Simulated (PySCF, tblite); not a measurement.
# cyclopropylacetonitrile (C₅H₇N): a rotation path, then NMR shifts on frames, part 2 of 2

tblite 0.8.0 and PySCF 2.14.0. Atoms count from 0. Earlier steps stand in the parts before.

## 5. Nuclear shieldings: image 4, PBE0/pcSseg-1

Job settings and geometry (Å):

```
{"job": {"kind": "nmr", "xc": "PBE0", "basis": "pcSseg-1", "pop": false}, "charge": 0, "multiplicity": 1}
N     -2.855200     0.845500    -1.635200
C     -2.146200     0.524900    -0.798100
C     -1.207500     0.136300     0.222100
C      0.197000     0.075200    -0.366100
C      1.377300     0.438400     0.481300
C      1.148200    -0.989000     0.088700
H     -1.507400    -0.836700     0.624000
H     -1.262800     0.868800     1.033600
H      0.241600     0.356100    -1.411300
H      2.192700     0.976000     0.022900
H      1.197200     0.718400     1.508400
H      0.815100    -1.676400     0.852000
H      1.805600    -1.437100    -0.639900
```

Level: GIAO PBE0/pcSseg-1 NMR shielding, non-relativistic, gas phase.

What it wrote:

```text
coarse grid: 10832 points
cycle   1  E = -249.0233835722  dE =  8.623e-01  |g| = 4.607e-01  |ddm| = 3.209e+00
cycle   2  E = -248.8946377934  dE =  1.287e-01  |g| = 9.069e-01  |ddm| = 1.119e+00
cycle   3  E = -249.0747889060  dE = -1.802e-01  |g| = 1.270e-01  |ddm| = 7.282e-01
cycle   4  E = -249.0784175940  dE = -3.629e-03  |g| = 3.728e-02  |ddm| = 1.141e-01
cycle   5  E = -249.0787249395  dE = -3.073e-04  |g| = 8.725e-03  |ddm| = 3.875e-02
cycle   6  E = -249.0787432349  dE = -1.830e-05  |g| = 1.307e-03  |ddm| = 9.181e-03
cycle   7  E = -249.0787435992  dE = -3.643e-07  |g| = 3.579e-04  |ddm| = 1.192e-03
final grid: 104640 points
cycle   8  E = -249.1144027982  dE = -3.210e-05  |g| = 7.099e-03  |ddm| = 2.812e-02
cycle   9  E = -249.1144005396  dE =  2.259e-06  |g| = 7.812e-03  |ddm| = 1.278e-02
cycle  10  E = -249.1144158267  dE = -1.529e-05  |g| = 6.297e-04  |ddm| = 6.601e-03
cycle  11  E = -249.1144159130  dE = -8.628e-08  |g| = 2.152e-04  |ddm| = 7.587e-04
cycle  12  E = -249.1144159179  dE = -4.919e-09  |g| = 1.544e-04  |ddm| = 2.262e-04
cycle  13  E = -249.1144159230  dE = -5.056e-09  |g| = 2.226e-05  |ddm| = 1.019e-04
cycle  14  E = -249.1144159231  dE = -9.993e-11  |g| = 5.359e-06  |ddm| = 1.884e-05
converged SCF energy = -249.1144159231

GIAO shielding tensors (ppm)
atom      isotropic    diamagn.    paramagn.     s11        s22        s33       span
  0 N      -31.302     339.688    -370.990   -200.076   -186.729    292.899    492.975
  1 C       62.707     259.469    -196.762    -58.424    -47.970    294.513    352.937
  2 C      165.725     246.532     -80.808    150.260    158.238    188.677     38.417
  3 C      176.453     249.638     -73.185    150.681    156.115    222.562     71.881
  4 C      176.629     251.463     -74.835    144.154    174.623    211.109     66.955
  5 C      176.090     251.446     -75.355    142.886    174.335    211.050     68.164
  6 H       29.559      28.329       1.230     23.914     29.579     35.182     11.269
  7 H       29.461      28.309       1.152     23.783     29.504     35.095     11.312
  8 H       30.727      32.442      -1.714     23.462     29.409     39.311     15.849
  9 H       30.921      30.595       0.326     25.254     26.597     40.911     15.658
 10 H       31.586      31.121       0.465     26.262     28.688     39.808     13.546
 11 H       31.585      31.128       0.458     26.284     28.682     39.790     13.505
 12 H       30.905      30.601       0.304     25.246     26.587     40.882     15.637
```

It took 12 s on 1 thread of Intel Xeon Platinum 8488C, shared host; peak memory 0.69 GiB.

Key values: δ C1 124.2, C2 21.2, C5 10.8, C3 10.5, H7 2.26, H6 2.16 ppm.

## 6. Nuclear shieldings: image 6, PBE0/pcSseg-1

Job settings and geometry (Å):

```
{"job": {"kind": "nmr", "xc": "PBE0", "basis": "pcSseg-1", "pop": false}, "charge": 0, "multiplicity": 1}
N     -2.881800     0.248000    -1.687700
C     -2.146400     0.267600    -0.813000
C     -1.177800     0.316700     0.252500
C      0.224400     0.223100    -0.326600
C      1.411600     0.325000     0.581200
C      1.064900    -0.986200    -0.056200
H     -1.366500    -0.507000     0.946400
H     -1.315400     1.259100     0.793500
H      0.315800     0.680200    -1.304500
H      2.279700     0.857800     0.225300
H      1.235900     0.440900     1.639900
H      0.655400    -1.759800     0.576200
H      1.695900    -1.364900    -0.844600
```

With the program's defaults for keys left out, this is: GIAO PBE0/pcSseg-1 NMR shielding, non-relativistic, gas phase.

What it wrote:

```text
coarse grid: 10832 points
cycle   1  E = -249.0265841653  dE =  8.619e-01  |g| = 4.598e-01  |ddm| = 3.228e+00
cycle   2  E = -248.8987186026  dE =  1.279e-01  |g| = 9.043e-01  |ddm| = 1.123e+00
cycle   3  E = -249.0778150574  dE = -1.791e-01  |g| = 1.271e-01  |ddm| = 7.307e-01
cycle   4  E = -249.0814397016  dE = -3.625e-03  |g| = 3.754e-02  |ddm| = 1.141e-01
cycle   5  E = -249.0817513952  dE = -3.117e-04  |g| = 8.714e-03  |ddm| = 3.847e-02
cycle   6  E = -249.0817695488  dE = -1.815e-05  |g| = 1.347e-03  |ddm| = 9.005e-03
cycle   7  E = -249.0817699338  dE = -3.850e-07  |g| = 3.740e-04  |ddm| = 1.239e-03
final grid: 104640 points
cycle   8  E = -249.1171290974  dE = -3.315e-05  |g| = 6.942e-03  |ddm| = 2.832e-02
cycle   9  E = -249.1171266607  dE =  2.437e-06  |g| = 7.705e-03  |ddm| = 1.242e-02
cycle  10  E = -249.1171415295  dE = -1.487e-05  |g| = 7.197e-04  |ddm| = 6.478e-03
cycle  11  E = -249.1171416230  dE = -9.344e-08  |g| = 3.557e-04  |ddm| = 8.315e-04
cycle  12  E = -249.1171416459  dE = -2.293e-08  |g| = 1.331e-04  |ddm| = 2.931e-04
cycle  13  E = -249.1171416498  dE = -3.864e-09  |g| = 2.024e-05  |ddm| = 9.223e-05
cycle  14  E = -249.1171416498  dE = -8.788e-11  |g| = 5.092e-06  |ddm| = 1.866e-05
converged SCF energy = -249.1171416498

GIAO shielding tensors (ppm)
atom      isotropic    diamagn.    paramagn.     s11        s22        s33       span
  0 N      -30.926     339.814    -370.740   -199.376   -189.641    296.239    495.615
  1 C       62.952     259.343    -196.391    -56.923    -48.280    294.061    350.984
  2 C      164.785     246.642     -81.857    149.104    160.017    185.233     36.129
  3 C      175.269     249.895     -74.626    148.999    157.564    219.243     70.244
  4 C      181.177     251.910     -70.733    152.461    177.374    213.696     61.235
  5 C      175.674     251.445     -75.771    140.884    174.542    211.596     70.712
  6 H       30.285      28.883       1.402     25.400     29.741     35.715     10.315
  7 H       29.030      27.918       1.112     23.228     28.778     35.085     11.857
  8 H       30.733      32.235      -1.503     23.730     29.123     39.345     15.615
  9 H       31.087      30.519       0.568     25.292     26.707     41.262     15.970
 10 H       31.620      31.069       0.551     26.011     28.691     40.159     14.149
 11 H       31.522      31.259       0.263     26.294     28.474     39.798     13.504
 12 H       30.879      30.711       0.168     25.289     26.475     40.873     15.584
```

It took 12 s on 1 thread of Intel Xeon Platinum 8488C, shared host; peak memory 0.69 GiB.

In short: δ C1 124.0, C2 22.1, C3 11.7, C5 11.3, H7 2.69, H6 1.43 ppm.

## 7. Nuclear shieldings: image 8, PBE0/pcSseg-1

Job settings and geometry (Å):

```
{"job": {"kind": "nmr", "xc": "PBE0", "basis": "pcSseg-1", "pop": false}, "charge": 0, "multiplicity": 1}
N     -2.843900    -0.319700    -1.538300
C     -2.101600     0.036700    -0.745600
C     -1.146200     0.482200     0.238800
C      0.266500     0.358500    -0.300800
C      1.408300     0.208000     0.658300
C      0.984400    -0.951800    -0.191700
H     -1.263800    -0.129400     1.137900
H     -1.371700     1.523200     0.493800
H      0.440600     0.947900    -1.193200
H      2.339200     0.703300     0.427900
H      1.188100     0.174100     1.715000
H      0.472300    -1.774200     0.285200
H      1.623400    -1.258300    -1.005000
```

With the program's defaults for keys left out, this is: GIAO PBE0/pcSseg-1 NMR shielding, non-relativistic, gas phase.

What it wrote:

```text
coarse grid: 10832 points
cycle   1  E = -249.0289559096  dE =  8.565e-01  |g| = 4.591e-01  |ddm| = 3.216e+00
cycle   2  E = -248.9016276386  dE =  1.273e-01  |g| = 9.025e-01  |ddm| = 1.115e+00
cycle   3  E = -249.0801180360  dE = -1.785e-01  |g| = 1.273e-01  |ddm| = 7.217e-01
cycle   4  E = -249.0837469750  dE = -3.629e-03  |g| = 3.793e-02  |ddm| = 1.143e-01
cycle   5  E = -249.0840651733  dE = -3.182e-04  |g| = 8.566e-03  |ddm| = 3.768e-02
cycle   6  E = -249.0840825921  dE = -1.742e-05  |g| = 1.430e-03  |ddm| = 8.725e-03
cycle   7  E = -249.0840830293  dE = -4.373e-07  |g| = 3.839e-04  |ddm| = 1.357e-03
final grid: 104640 points
cycle   8  E = -249.1195904231  dE = -3.387e-05  |g| = 7.279e-03  |ddm| = 2.866e-02
cycle   9  E = -249.1195874927  dE =  2.930e-06  |g| = 8.131e-03  |ddm| = 1.280e-02
cycle  10  E = -249.1196040487  dE = -1.656e-05  |g| = 6.190e-04  |ddm| = 6.774e-03
cycle  11  E = -249.1196041301  dE = -8.140e-08  |g| = 2.222e-04  |ddm| = 7.242e-04
cycle  12  E = -249.1196041358  dE = -5.659e-09  |g| = 1.514e-04  |ddm| = 2.236e-04
cycle  13  E = -249.1196041407  dE = -4.844e-09  |g| = 2.495e-05  |ddm| = 1.038e-04
cycle  14  E = -249.1196041408  dE = -1.302e-10  |g| = 5.388e-06  |ddm| = 2.178e-05
converged SCF energy = -249.1196041408

GIAO shielding tensors (ppm)
atom      isotropic    diamagn.    paramagn.     s11        s22        s33       span
  0 N      -30.732     339.859    -370.591   -199.214   -192.288    299.306    498.520
  1 C       63.304     259.727    -196.423    -55.339    -48.269    293.519    348.857
  2 C      163.809     246.655     -82.846    148.416    160.423    182.587     34.171
  3 C      175.024     250.023     -74.999    146.684    161.496    216.890     70.206
  4 C      179.761     252.400     -72.639    150.043    176.541    212.698     62.655
  5 C      179.661     251.321     -71.661    147.175    176.942    214.865     67.690
  6 H       30.574      29.311       1.262     25.596     30.178     35.947     10.351
  7 H       28.897      27.534       1.363     23.357     28.019     35.315     11.958
  8 H       30.706      31.777      -1.072     23.918     28.505     39.694     15.776
  9 H       31.074      30.419       0.655     25.237     26.628     41.358     16.121
 10 H       31.590      31.194       0.396     25.776     28.831     40.163     14.387
 11 H       31.424      31.438      -0.014     26.232     28.238     39.802     13.571
 12 H       30.987      30.819       0.168     25.446     26.434     41.082     15.636
```

Run time: 12 s. Hardware: 1 thread of Intel Xeon Platinum 8488C, shared host; peak memory 0.69 GiB.

In short: δ C1 123.6, C2 23.1, C3 11.9, C5 7.3, H7 2.82, H6 1.14 ppm.

## 8. Side by side: NMR shifts

Shifts (ppm) of some atoms, chosen among heavy atoms and hydrogens apart, with basis size and wall time:

```
  frame    C2    C3    C4    C5    H6    H7     N0  functions  time
image 0  23.0  11.8   7.2   7.0  2.82  1.14  298.4        137  13 s
image 2  22.0  11.4  11.7   6.1  2.64  1.53  298.7        137  11 s
image 4  21.2  10.5  10.3  10.8  2.16  2.26  299.0        137  12 s
image 6  22.1  11.7   5.7  11.3  1.43  2.69  298.7        137  12 s
image 8  23.1  11.9   7.2   7.3  1.14  2.82  298.5        137  12 s
```

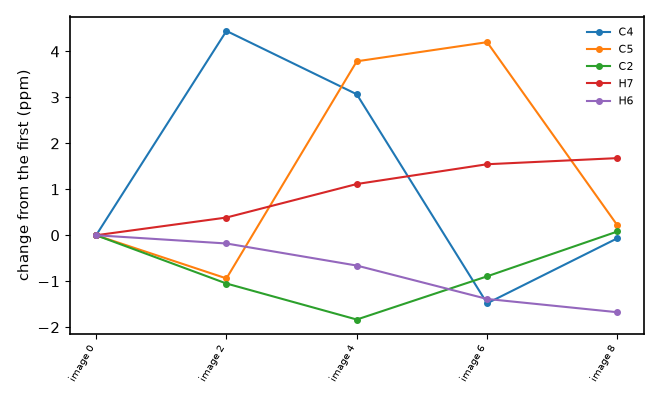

How five of the tabulated atoms move from run to run.

## 9. Results

This closing draws on all 2 parts.

```
                                       quantity                                         value
                                        barrier            0.067 eV (1.6 kcal/mol) at image 4
                          end to end (GFN2-xTB)                                      0.000 eV
13C shifts against TMS (PBE0/pcSseg-1, image 0)               123.6, 23.0, 11.8, 7.2, 7.0 ppm
 1H shifts against TMS (PBE0/pcSseg-1, image 0)  2.82, 1.14, 1.00, 0.73, 0.63, 0.30, 0.11 ppm
15N shifts against NH3 (PBE0/pcSseg-1, image 0)                                     298.4 ppm
                       range of the shift of C4                               5.7 to 11.7 ppm
```

**Reading.** Along the band the dihedral turns by 120°, and the top (dihedral 147°) lies 1.6 kcal/mol above the start (GFN2-xTB, rough), so at room temperature this motion is fast. The top was not checked by a frequency run. Shifts at one fixed geometry are not the observed spectrum, which averages over the motion. In the first frame run (image 0): Shielding is most anisotropic at N0 (span 498 ppm, paramagnetic term -370 ppm). In ppm, C4 moves most: its shift spreads over 5.9 ppm, from 5.7 (image 6) to 11.7 (image 2).
